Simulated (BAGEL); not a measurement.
# Cl2 (SMILES ClCl): PBE0/aug-cc-pVTZ (density fitting with qzvpp-jkfit)

Aim: the energy change on altering one bond length of Cl2 at PBE0/aug-cc-pVTZ (density fitting with qzvpp-jkfit), from 2 runs. 

The calculation is run with BAGEL 1.2.2.

4 further runs of the same task are left out: 1 that didn't finish, 3 set aside as unsound or not needed. Runs told in other sessions of the task aren't counted.

## (1) The system as given

Cl2: 2 atoms, total charge 0, spin state singlet. SMILES: `ClCl`. Geometry: relaxed at GFN2-xTB.

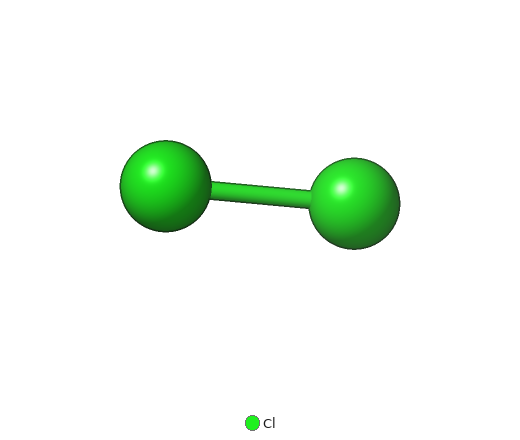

The structure, seen from a chosen angle (chlorine green).

## (2) The energy at PBE0/aug-cc-pVTZ (density fitting with qzvpp-jkfit)

The input, dft.json:

```json
{ "bagel" : [

{
  "title" : "molecule",
  "basis" : "aug-cc-pvtz.json",
  "df_basis" : "qzvpp-jkfit",
  "angstrom" : "true",
  "geometry" : [
    { "atom" : "Cl", "xyz" : [       0.859850,      -0.286310,       0.440860 ] },
    { "atom" : "Cl", "xyz" : [      -0.859850,       0.286310,      -0.440860 ] }
  ]
},

{ "title" : "ks", "xc_func" : "pbe0" },

{ "title" : "print", "file" : "orbitals.molden", "orbitals" : "true" }

]}
```

The basis set aug-cc-pVTZ is read from a file made from the Basis Set Exchange's data (not shown).

Started as:

```sh
BAGEL_NUM_THREADS=1 BAGEL dft.json > dft.out
```

Standard output:

```text
* using 1 threads per process

  ===============================================================
  ===============================================================

  *** Geometry ***

  { "atom" : "Cl", "xyz" : [      1.624881,     -0.541047,      0.833105 ] },
  { "atom" : "Cl", "xyz" : [     -1.624881,      0.541047,     -0.833105 ] },

  Number of auxiliary basis functions:      256

  Since a DF basis is specified, we compute 2- and 3-index integrals:
    o Being stored without compression. Storage requirement is 0.020 GB

  Number of basis functions:      100
  Number of electrons      :       34

    * METHOD: MOLECULE                             0.08

  *** Kohn-Sham DFT ***

    * Removing 1746 points whose weight is below 1.00e-10
    * Grid points: 28066

  === Nuclear Repulsion ===
    75.8738341152

       - DIIS with orbital gradients will be used.

  === KS iteration (pbe0 / aug-cc-pvtz.json) ===
      0       -891.52612495          0.10291718           0.10
      1       -900.02966012          0.13244178           0.08
      2       -913.51150802          0.10556269           0.07
      3       -919.66818572          0.02785174           0.07
      4       -920.07468701          0.00875059           0.07
      5       -920.10361092          0.00101755           0.07
      6       -920.10395798          0.00008749           0.07
      7       -920.10396015          0.00000728           0.07
      8       -920.10396016          0.00000019           0.07
      9       -920.10396016          0.00000004           0.07
     10       -920.10396016          0.00000001           0.08
    * SCF iteration converged.

    * Permanent dipole moment:
           (   -0.000000,     0.000000,    -0.000000) a.u.

    * METHOD: KS                                   0.94

    * METHOD: PRINT                                0.02

  ===============================================================
```

Wall time 1.3 s (1 thread of Arm Neoverse V2, shared host); peak memory 0.16 GiB.

## (3) The distorted shape, same level

The input, job.json:

```json
{ "bagel" : [

{
  "title" : "molecule",
  "basis" : "aug-cc-pvtz.json",
  "df_basis" : "qzvpp-jkfit",
  "angstrom" : "true",
  "geometry" : [
    { "atom" : "Cl", "xyz" : [       1.117844,      -0.372216,       0.573138 ] },
    { "atom" : "Cl", "xyz" : [      -0.859850,       0.286310,      -0.440860 ] }
  ]
},

{ "title" : "ks", "xc_func" : "pbe0" },

{ "title" : "print", "file" : "orbitals.molden", "orbitals" : "true" }

]}
```

The basis set aug-cc-pVTZ is read from a file made from the Basis Set Exchange's data (not shown).

Started as:

```sh
BAGEL_NUM_THREADS=1 BAGEL job.json > job.out
```

Standard output:

```text
* using 1 threads per process

  ===============================================================
  ===============================================================

  *** Geometry ***

  { "atom" : "Cl", "xyz" : [      2.112419,     -0.703386,      1.083074 ] },
  { "atom" : "Cl", "xyz" : [     -1.624881,      0.541047,     -0.833105 ] },

  Number of auxiliary basis functions:      256

  Since a DF basis is specified, we compute 2- and 3-index integrals:
    o Being stored without compression. Storage requirement is 0.020 GB

  Number of basis functions:      100
  Number of electrons      :       34

    * METHOD: MOLECULE                             0.08

  *** Kohn-Sham DFT ***

    * Removing 1566 points whose weight is below 1.00e-10
    * Grid points: 28246

  === Nuclear Repulsion ===
    65.9759458270

       - DIIS with orbital gradients will be used.

  === KS iteration (pbe0 / aug-cc-pvtz.json) ===
      0       -892.40499325          0.09241901           0.11
      1       -901.33253199          0.13285848           0.08
      2       -914.68611404          0.08428835           0.07
      3       -919.78133955          0.02814723           0.07
      4       -920.04264522          0.00894843           0.07
      5       -920.07752575          0.00148404           0.07
      6       -920.07827445          0.00030026           0.07
      7       -920.07830716          0.00000609           0.07
      8       -920.07830719          0.00000073           0.07
      9       -920.07830720          0.00000007           0.07
     10       -920.07830720          0.00000001           0.15
    * SCF iteration converged.

    * Permanent dipole moment:
           (   -0.000000,     0.000000,    -0.000000) a.u.

    * METHOD: KS                                   1.04

    * METHOD: PRINT                                0.02

  ===============================================================
```

Wall time 1.4 s (1 thread of Arm Neoverse V2, shared host); peak memory 0.17 GiB.

## (4) Summary of results

Level: PBE0/aug-cc-pVTZ (density fitting with qzvpp-jkfit).

| quantity | value |
| --- | --- |
| first shape: total energy | -920.10396 Eh |
| first shape: dipole moment | 0.00 D |
| first shape: HOMO energy | -8.80 eV |
| first shape: LUMO energy | -3.38 eV |
| first shape: HOMO–LUMO gap | 5.42 eV |
| distorted shape: total energy | -920.07831 Eh |
| distorted shape: dipole moment | 0.00 D |
| distorted shape: HOMO energy | -9.35 eV |
| distorted shape: LUMO energy | -5.46 eV |
| distorted shape: HOMO–LUMO gap | 3.89 eV |
| energy change with the Cl1–Cl2 bond stretched from 2.016 to 2.318 Å | 0.698 eV |

With the Cl1–Cl2 bond stretched from 2.016 to 2.318 Å the energy rises by 0.70 eV (16.1 kcal/mol). The first shape isn't relaxed at this level, so the change isn't measured from a minimum.
